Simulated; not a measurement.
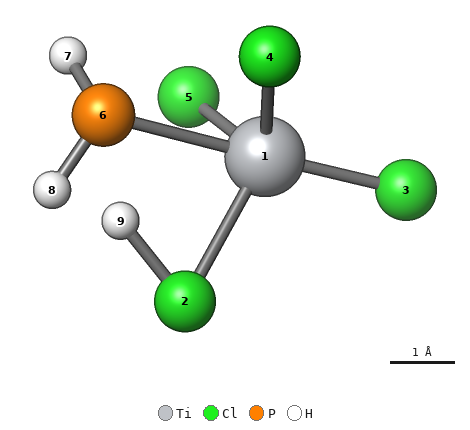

The starting structure (ball-and-stick view, seen at a tilt; atoms are numbered from 1 in the order of the input). Sticks mark near contacts. Bond lengths as drawn: Cl–H 1.62 Å, Cl–Ti 2.37 to 2.72 Å, H–P 1.42 Å and P–Ti 2.72 Å.

**TiPH3Cl4: geometry relaxation**

The run: geometry relaxation of TiPH3Cl4. Method and program: RHF/def2-SVP.

The input holds or restrains some coordinates. It belongs to a series of runs on one base structure; here: pulled along the bonds that form and break, towards end A. Figures and captions count atoms from 1; the log counts them from 0 in places.

## Input
```yaml
crystal:
  periodic: [false, false, false]
  atoms:
    - { symbol: Ti, position_ang: [0.0, 0.0, 0.0] }
    - { symbol: Cl, position_ang: [0.0, 0.0, 2.72] }
    - { symbol: Cl, position_ang: [2.2349, 0.0, -0.7892] }
    - { symbol: Cl, position_ang: [-1.1163, 1.9339, -0.7892] }
    - { symbol: Cl, position_ang: [-1.1163, -1.9339, -0.7892] }
    - { symbol: P, position_ang: [-2.5812, 0.0, 0.8577] }
    - { symbol: H, position_ang: [-3.3476, -0.8853, 0.0544] }
    - { symbol: H, position_ang: [-2.631, -0.4268, 2.2111] }
    - { symbol: H, position_ang: [-1.526, 0.0, 2.1738] }
basis:
  gaussian: { orbitals: def2-SVP }
hamiltonian:
  xc: hf
relax:
  f_tol: 0.15
  max_steps: 25
  restrain:
    - { distance: [0, 5], at: 3.62, k: 30.0 }
    - { distance: [8, 1], at: 2.57, k: 30.0 }
    - { distance: [0, 1], at: 2.37, k: 30.0 }
    - { distance: [8, 5], at: 1.42, k: 30.0 }
```

Machine: 4 threads of Arm Neoverse V2, 24 GiB of memory available, shared host.

Launch command:
```bash
dft run input.yaml --threads 4 --pin off --max-ram 5120MiB --backend cpu --events-out ev --progress --plain --runs-dir out
```

## Output
```
The last accepted step is kept in [file] (removed where the run ends without a failure and the disk answers)
Engine: dft, aarch64-unknown-linux-gnu
Functional definition: HF
  exchange = exact_x
  correlation = 0
1425 factors; integrals over basis functions are off by at most 2.8e-4 eV
mean field evaluation 1: about -82386.8261 eV, gradient 4.9e1 eV
mean field evaluation 2: about -82386.9704 eV, gradient 5.0e1 eV
mean field evaluation 4: about -82393.3416 eV, gradient 4.4e1 eV
mean field evaluation 8: about -82398.4696 eV, gradient 9.9e-1 eV
mean field evaluation 16: about -82398.5137 eV, gradient 7.9e-5 eV
mean field evaluation 32: about -82394.5975 eV, gradient 1.1e1 eV
mean field evaluation 64: about -82396.6772 eV, gradient 3.5e0 eV
mean field evaluation 96: about -82122.8501 eV, gradient 3.8e2 eV
mean field -82398.51372797 eV, -3028.0895277844 hartree, gradient 7.9e-5 eV, S^2 0.000000; 1 other end points of the search recorded, 0 dependent functions left out
the calculation of the forces begins
reference -82398.51372797 eV, -3028.0895277844 hartree; 54, 54 occupied and 82, 82 virtual orbitals, 1425 factors
relax step   1: F+E_penalty+E_count = -82398.51372797 eV  Δ(F+E_penalty+E_count) = +0.000e0 eV  max|allowed force component| = 3.035e0 eV/Å  E_restraint = 28.57121286 eV  max|allowed force component, restraints' pulls added| = 2.878e1 eV/Å  Δτ_max = 0.0000 Å  (213 SCF iters, accepted)
  distance Ti 0 - P 5 = 2.7200 Å
  distance H 8 - Cl 1 = 1.6208 Å
  distance Ti 0 - Cl 1 = 2.7200 Å
  distance H 8 - P 5 = 1.6869 Å
these checks for a lower state are left out or cut short: starts, cluster_reference, orbital_swaps, neighbouring_geometries, increment
1425 factors; integrals over basis functions are off by at most 3.4e-4 eV
mean field -82398.06030808 eV, -3028.0728649107 hartree, gradient 2.4e-5 eV, S^2 0.000000; 0 other end points of the search recorded, 0 dependent functions left out
[... from here on the field's lines of each further geometry are left out, up to the last ...]
relax step   2: F+E_penalty+E_count = -82398.06030808 eV  Δ(F+E_penalty+E_count) = +4.534e-1 eV  max|allowed force component| = 4.069e0 eV/Å  E_restraint = 12.58575465 eV  max|allowed force component, restraints' pulls added| = 2.042e1 eV/Å  Δτ_max = 0.1948 Å  (63 SCF iters, accepted)
relax step   3: F+E_penalty+E_count = -82398.89097904 eV  Δ(F+E_penalty+E_count) = -8.307e-1 eV  max|allowed force component| = 4.036e0 eV/Å  E_restraint = 3.49700836 eV  max|allowed force component, restraints' pulls added| = 1.059e1 eV/Å  Δτ_max = 0.1948 Å  (52 SCF iters, accepted)
relax step   4: F+E_penalty+E_count = -82400.37556935 eV  Δ(F+E_penalty+E_count) = -1.485e0 eV  max|allowed force component| = 3.503e0 eV/Å  E_restraint = 0.42537808 eV  max|allowed force component, restraints' pulls added| = 4.377e0 eV/Å  Δτ_max = 0.1948 Å  (45 SCF iters, accepted)
relax step   5: F+E_penalty+E_count = -82402.24365306 eV  Δ(F+E_penalty+E_count) = -1.868e0 eV  max|allowed force component| = 2.319e0 eV/Å  E_restraint = 0.05334433 eV  max|allowed force component, restraints' pulls added| = 2.576e0 eV/Å  Δτ_max = 0.1952 Å  (49 SCF iters, accepted)
relax step   6: F+E_penalty+E_count = -82403.17612728 eV  Δ(F+E_penalty+E_count) = -9.325e-1 eV  max|allowed force component| = 2.029e0 eV/Å  E_restraint = 0.05195090 eV  max|allowed force component, restraints' pulls added| = 2.785e0 eV/Å  Δτ_max = 0.1961 Å  (41 SCF iters, accepted)
relax step   7: F+E_penalty+E_count = -82403.84253683 eV  Δ(F+E_penalty+E_count) = -6.664e-1 eV  max|allowed force component| = 1.540e0 eV/Å  E_restraint = 0.04424807 eV  max|allowed force component, restraints' pulls added| = 1.551e0 eV/Å  Δτ_max = 0.1954 Å  (41 SCF iters, accepted)
relax step   8: F+E_penalty+E_count = -82404.06547419 eV  Δ(F+E_penalty+E_count) = -2.229e-1 eV  max|allowed force component| = 1.539e0 eV/Å  E_restraint = 0.04642662 eV  max|allowed force component, restraints' pulls added| = 5.580e-1 eV/Å  Δτ_max = 0.1983 Å  (42 SCF iters, accepted)
relax step   9: F+E_penalty+E_count = -82404.10415737 eV  Δ(F+E_penalty+E_count) = -3.868e-2 eV  max|allowed force component| = 1.561e0 eV/Å  E_restraint = 0.04733332 eV  max|allowed force component, restraints' pulls added| = 2.252e-1 eV/Å  Δτ_max = 0.2000 Å  (42 SCF iters, accepted)
relax step  10: F+E_penalty+E_count = -82404.12463970 eV  Δ(F+E_penalty+E_count) = -2.048e-2 eV  max|allowed force component| = 1.585e0 eV/Å  E_restraint = 0.05147967 eV  max|allowed force component, restraints' pulls added| = 8.082e-2 eV/Å  Δτ_max = 0.1467 Å  (41 SCF iters, accepted)
relax step  11: F+E_penalty+E_count = -82404.11667417 eV  Δ(F+E_penalty+E_count) = +7.966e-3 eV  max|allowed force component| = 1.623e0 eV/Å  E_restraint = 0.08083924 eV  max|allowed force component, restraints' pulls added| = 1.057e0 eV/Å  Δτ_max = 0.1951 Å  (42 SCF iters, rejected (line search))
the calculation of the forces begins
reference -82404.13261802 eV, -3028.2960181849 hartree; 54, 54 occupied and 82, 82 virtual orbitals, 1425 factors
relax step  12: F+E_penalty+E_count = -82404.13261802 eV  Δ(F+E_penalty+E_count) = -7.978e-3 eV  max|allowed force component| = 1.596e0 eV/Å  E_restraint = 0.05480815 eV  max|allowed force component, restraints' pulls added| = 1.364e-1 eV/Å  Δτ_max = 0.0821 Å  (43 SCF iters, accepted)
  distance Ti 0 - P 5 = 3.6417 Å
  distance H 8 - Cl 1 = 2.5737 Å
  distance Ti 0 - Cl 1 = 2.3143 Å
  distance H 8 - P 5 = 1.4121 Å
1425 factors; integrals over basis functions are off by at most 6.9e-4 eV
mean field evaluation 224: about -82404.1326 eV, gradient 1.0e-2 eV
```

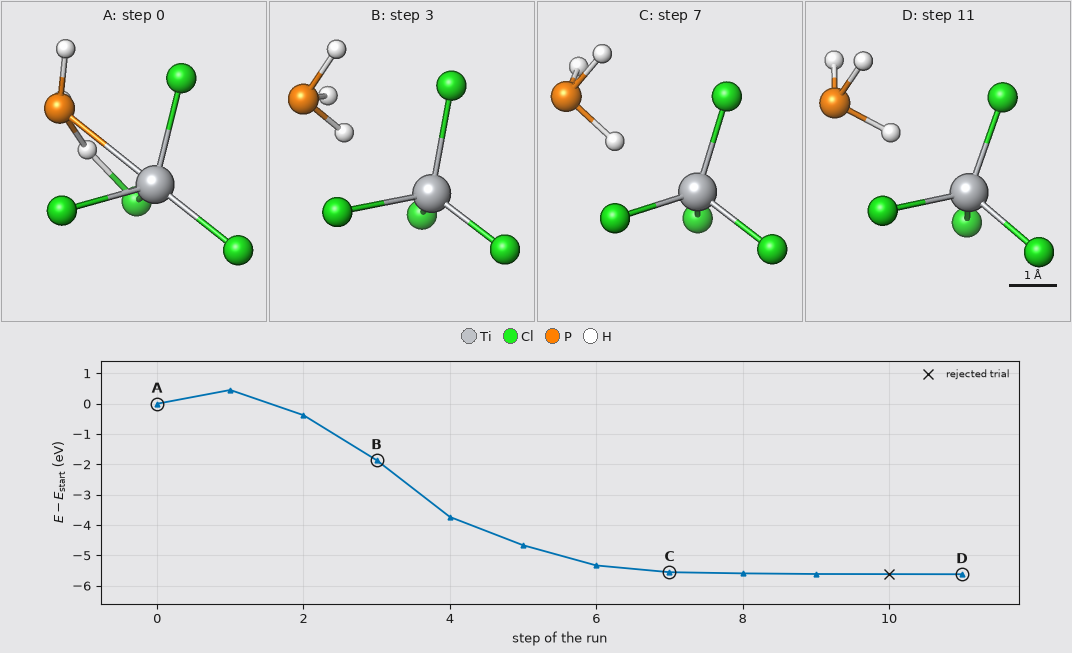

Frames of the restrained relaxation (ball-and-stick view, seen at a tilt) above the curves, on which the letters mark them (the first geometry is step 0 here and step 1 in the log).

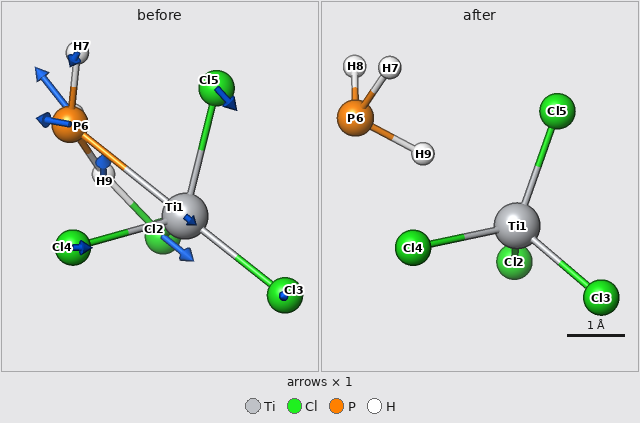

Before (left) and after (right) the restrained relaxation, at one scale (ball-and-stick view, seen at a tilt). The blue arrows give the displacements, at true length. After 11 geometry steps the energy has fallen by 5.619 eV. Largest force component: 3 eV/Å at the start, 1.6 eV/Å at the end. The line search rejected the trial step at point 10 (counted from 0) and went back. The atom that moves furthest after the best rigid fit is H8 (1.10 Å). Largest moves by element: H 1.10 Å, Cl 0.83 Å, P 0.76 Å, Ti 0.27 Å. Distances before and after: Cl2–H9 1.621 → 2.574 Å, Ti1–P6 2.720 → 3.642 Å, Ti1–Cl2 2.720 → 2.314 Å, P6–H9 1.687 → 1.412 Å. Bonds break: Ti1–P6 (2.72 → 3.64 Å). Among the angles that change: H8–P6–H9 43.8° → 94.2°, H7–P6–H9 141.2° → 96.2°, H7–P6–H8 109.4° → 95.2°. (Atoms are counted from 1 in the order of the input.)

```
mean field -82404.13261802 eV, -3028.2960181849 hartree, gradient 1.3e-5 eV, S^2 0.000000; 1 other end points of the search recorded, 0 dependent functions left out
the calculation of the forces begins
reference -82404.13261802 eV, -3028.2960181849 hartree; 54, 54 occupied and 82, 82 virtual orbitals, 1425 factors
Total energy: -82404.13261802 eV, -3028.2960181849 hartree
Atom 0 at     0.268351    -0.010264     0.011699 Å, force     0.865484     0.019953     1.393257 eV/Å
Atom 1 at     0.712976     0.054619     2.281930 Å, force    -0.116196    -0.035162    -1.596192 eV/Å
Atom 2 at     2.200760     0.127506    -0.937476 Å, force    -0.006296     0.013482    -0.003448 eV/Å
Atom 3 at    -0.866995     1.681917    -0.724401 Å, force     0.040858    -0.014961    -0.024635 eV/Å
Atom 4 at    -0.559106    -1.902283    -0.648372 Å, force     0.000645     0.009552     0.019304 eV/Å
Atom 5 at    -3.100360     0.218290     1.376126 Å, force    -0.516998    -0.039070     0.306059 eV/Å
Atom 6 at    -3.266310    -0.654985     0.280835 Å, force     0.011746     0.019914     0.004163 eV/Å
Atom 7 at    -3.692848    -0.651336     2.324026 Å, force     0.031615     0.032401    -0.057880 eV/Å
Atom 8 at    -1.779968    -0.175564     1.685032 Å, force    -0.310858    -0.006108    -0.040628 eV/Å
Dipole moment:    -0.104901    -0.150558    -0.138961 e Å
```

## Trajectory as extended XYZ (Å, eV, eV/Å), 12 frames, from step=1 to step=12
```
9
Properties=species:S:1:pos:R:3:forces:R:3 step=1 energy=-82398.51373
Ti    0.0000    0.0000    0.0000   -2.4286  -0.0064  -0.3507
Cl    0.0000    0.0000    2.7200   -1.4557   0.2398  -1.4941
Cl    2.2349    0.0000   -0.7892   -1.3890  -0.0240   0.7854
Cl   -1.1163    1.9339   -0.7892    1.7101  -0.9390  -0.1758
Cl   -1.1163   -1.9339   -0.7892    1.7011   0.5406  -0.2773
P    -2.5812    0.0000    0.8577   -1.5008   2.8324  -2.0964
H    -3.3476   -0.8853    0.0544    0.4685  -0.6217   1.1922
H    -2.6310   -0.4268    2.2111   -0.1408  -1.2816   0.4742
H    -1.5260    0.0000    2.1738    3.0353  -0.7402   1.9424
9
Properties=species:S:1:pos:R:3:forces:R:3 step=2 energy=-82398.06031
Ti    0.1454   -0.0003    0.0278   -4.0660   0.2132   0.6501
Cl    0.1581    0.0029    2.6659    0.4456   0.0883  -1.8011
Cl    2.2335   -0.0002   -0.7844   -1.1506  -0.0044   0.5384
Cl   -1.0911    1.9169   -0.7886    2.2680  -1.3930   0.0710
Cl   -1.0911   -1.9211   -0.7896    2.3719   1.1265   0.0899
P    -2.7582    0.0444    0.9259   -1.0853   4.0692  -1.6135
H    -3.3495   -0.8991    0.0653    0.8106  -1.2668   1.0929
H    -2.6390   -0.4483    2.2297   -0.7089  -1.2540   1.9632
H    -1.6916   -0.0074    2.0974    1.1147  -1.5790  -0.9909
9
Properties=species:S:1:pos:R:3:forces:R:3 step=3 energy=-82398.89098
Ti    0.2323   -0.0011    0.0764   -4.0362   0.2884   0.7347
Cl    0.3353    0.0045    2.5953    0.6641  -0.0304  -2.4775
Cl    2.2165    0.0002   -0.7781   -0.5128  -0.0070   0.2800
Cl   -1.0520    1.8928   -0.7850    2.4310  -1.6069   0.3235
Cl   -1.0490   -1.8995   -0.7847    2.4226   1.5222   0.5257
P    -2.9149    0.1104    0.9748   -1.9652   2.9361  -0.6396
H    -3.3303   -0.9207    0.0820    1.1370  -0.7191   1.2081
H    -2.6599   -0.4610    2.2617   -1.9594  -1.4662   1.7839
H    -1.8615   -0.0377    2.0070    1.8189  -0.9171  -1.7388
9
Properties=species:S:1:pos:R:3:forces:R:3 step=4 energy=-82400.37557
Ti    0.2663   -0.0017    0.0998   -3.5030   0.2864   0.4488
Cl    0.4580    0.0076    2.4905    0.2978  -0.0533  -2.2803
Cl    2.2055    0.0002   -0.7732    0.0720  -0.0124   0.0252
Cl   -0.9768    1.8453   -0.7724    2.1040  -1.5680   0.5200
Cl   -0.9768   -1.8500   -0.7628    2.0511   1.4777   0.6845
P    -3.0896    0.1718    1.0353   -1.4612   0.8539   0.3335
H    -3.2929   -0.9316    0.1177    0.8810   0.1799   1.3012
H    -2.7274   -0.4934    2.3001   -2.3434  -1.1756   0.8557
H    -1.9498   -0.0603    1.9144    1.9018   0.0114  -1.8887
9
Properties=species:S:1:pos:R:3:forces:R:3 step=5 energy=-82402.24365
Ti    0.1942    0.0097    0.0633   -0.2247   0.0102   1.2618
Cl    0.5217    0.0059    2.3764   -0.0708  -0.0207  -1.6551
Cl    2.1804    0.0014   -0.7703    0.0046  -0.0030  -0.0231
Cl   -0.8275    1.7575   -0.7487    0.5076  -0.0499  -0.0344
Cl   -0.8299   -1.7657   -0.7215    0.5704   0.1152   0.0847
P    -3.2543    0.2152    1.1306    0.6302  -1.1195   1.2076
H    -3.2478   -0.9125    0.2132    0.1294   0.6262   0.9480
H    -2.8558   -0.5567    2.3342   -2.3188  -0.5239   0.0871
H    -1.9646   -0.0668    1.7722    0.7721   0.9655  -1.8767
9
Properties=species:S:1:pos:R:3:forces:R:3 step=6 energy=-82403.17613
Ti    0.1838    0.0136    0.0617    0.5680  -0.1191   1.4841
Cl    0.5704    0.0045    2.3552   -0.1528   0.0005  -1.5661
Cl    2.1774    0.0017   -0.7712   -0.0474   0.0088  -0.0290
Cl   -0.7899    1.7605   -0.7524    0.1000   0.2374  -0.1062
Cl   -0.7881   -1.7641   -0.7178    0.2438  -0.1413  -0.0343
P    -3.2660    0.2045    1.1852    1.3756  -1.6681   1.8032
H    -3.2425   -0.9042    0.2650   -0.0813   0.5163   0.5793
H    -3.0312   -0.6286    2.3841   -2.0293   0.0889  -0.5010
H    -1.8973   -0.0001    1.6396    0.0233   1.0766  -1.6301
9
Properties=species:S:1:pos:R:3:forces:R:3 step=7 energy=-82403.84254
Ti    0.1910    0.0122    0.0657    0.6371  -0.0530   1.3208
Cl    0.6088    0.0035    2.3472   -0.1848   0.0081  -1.5404
Cl    2.1770    0.0032   -0.7773   -0.0123   0.0146  -0.0423
Cl   -0.7752    1.7750   -0.7568    0.0952   0.0461   0.0129
Cl   -0.7605   -1.7770   -0.7214    0.1959  -0.0614   0.0084
P    -3.2361    0.1684    1.2450    0.7990  -1.0575   1.4350
H    -3.2478   -0.8938    0.2969   -0.0687   0.2335   0.3334
H    -3.2133   -0.6841    2.4280   -0.9789   0.3298  -0.7186
H    -1.8276    0.0805    1.5221   -0.4824   0.5397  -0.8094
9
Properties=species:S:1:pos:R:3:forces:R:3 step=8 energy=-82404.06547
Ti    0.2067    0.0106    0.0502    0.8168  -0.0228   1.2559
Cl    0.6331    0.0063    2.3280   -0.1818   0.0078  -1.5386
Cl    2.1866    0.0112   -0.8032    0.0200   0.0248  -0.0304
Cl   -0.7459    1.7871   -0.7661    0.0230  -0.0480   0.0696
Cl   -0.7021   -1.7985   -0.7366    0.0625  -0.0206   0.0382
P    -3.2031    0.1473    1.3104   -0.2167  -0.3144   0.7379
H    -3.2596   -0.8828    0.3526    0.0110   0.0314  -0.0206
H    -3.4074   -0.7245    2.4359    0.0002   0.3543  -0.4372
H    -1.7918    0.1312    1.4782   -0.5349  -0.0124  -0.0748
9
Properties=species:S:1:pos:R:3:forces:R:3 step=9 energy=-82404.10416
Ti    0.2288    0.0045    0.0288    1.0239   0.0131   1.3498
Cl    0.6858    0.0353    2.3001   -0.1977  -0.0146  -1.5615
Cl    2.1933    0.0753   -0.8637   -0.0251  -0.0027  -0.0088
Cl   -0.7705    1.7649   -0.7498   -0.0683  -0.0455   0.0337
Cl   -0.6210   -1.8575   -0.6922   -0.0228   0.0085   0.0155
P    -3.1598    0.1804    1.3391   -0.2728   0.0334   0.1989
H    -3.3042   -0.7946    0.3328   -0.0059   0.0117  -0.0392
H    -3.5552   -0.6709    2.3913   -0.0512  -0.0261   0.0470
H    -1.7807   -0.0495    1.5630   -0.3801   0.0223  -0.0353
9
Properties=species:S:1:pos:R:3:forces:R:3 step=10 energy=-82404.12464
Ti    0.2581    0.0086    0.0158    0.9040  -0.0105   1.3605
Cl    0.7015    0.0645    2.2874   -0.1399  -0.0179  -1.5850
Cl    2.2055    0.0987   -0.9079   -0.0045   0.0047  -0.0064
Cl   -0.8085    1.7302   -0.7561   -0.0223  -0.0435   0.0350
Cl   -0.5964   -1.8692   -0.6588    0.0180   0.0291   0.0146
P    -3.1159    0.1962    1.3657   -0.4039   0.0206   0.2407
H    -3.2971   -0.7124    0.3035    0.0001   0.0101  -0.0189
H    -3.6504   -0.6575    2.3546   -0.0398  -0.0130   0.0147
H    -1.7805   -0.1711    1.6452   -0.3118   0.0203  -0.0552
9
Properties=species:S:1:pos:R:3:forces:R:3 step=11 energy=-82404.11667 accepted=F
Ti    0.2918   -0.0015   -0.0025    0.8395   0.0512   1.4014
Cl    0.7422    0.1038    2.2648   -0.1266  -0.0573  -1.6228
Cl    2.2154    0.1442   -0.9698   -0.0259   0.0090  -0.0040
Cl   -0.8826    1.6631   -0.7399    0.0795  -0.0311  -0.0199
Cl   -0.5395   -1.9072   -0.6202    0.0330   0.0272   0.0148
P    -3.0605    0.2284    1.4045   -0.2697  -0.7127   0.6501
H    -3.2824   -0.5819    0.2595    0.1167   0.1312   0.1672
H    -3.7936   -0.6332    2.2917    0.2848   0.3345  -0.3037
H    -1.7743   -0.3279    1.7612   -0.9312   0.2480  -0.2832
9
Properties=species:S:1:pos:R:3:forces:R:3 step=12 energy=-82404.13262
Ti    0.2684   -0.0103    0.0117    0.8655   0.0200   1.3933
Cl    0.7130    0.0546    2.2819   -0.1162  -0.0352  -1.5962
Cl    2.2008    0.1275   -0.9375   -0.0063   0.0135  -0.0034
Cl   -0.8670    1.6819   -0.7244    0.0409  -0.0150  -0.0246
Cl   -0.5591   -1.9023   -0.6484    0.0006   0.0096   0.0193
P    -3.1004    0.2183    1.3761   -0.5170  -0.0391   0.3061
H    -3.2663   -0.6550    0.2808    0.0117   0.0199   0.0042
H    -3.6928   -0.6513    2.3240    0.0316   0.0324  -0.0579
H    -1.7800   -0.1756    1.6850   -0.3109  -0.0061  -0.0406
```

## Results in brief

| quantity | value |
| --- | --- |
| outcome | converged under the restraints of the input |
| total energy | −82404.1326 eV |
| mean-field energy | −82404.1326 eV |
| largest force (length of the vector) at the end, held atoms and coordinates included | 1.640 eV/Å |
| wall time | 30 s (CPU time 1.8 min) |
| peak memory | 0.51 GiB |
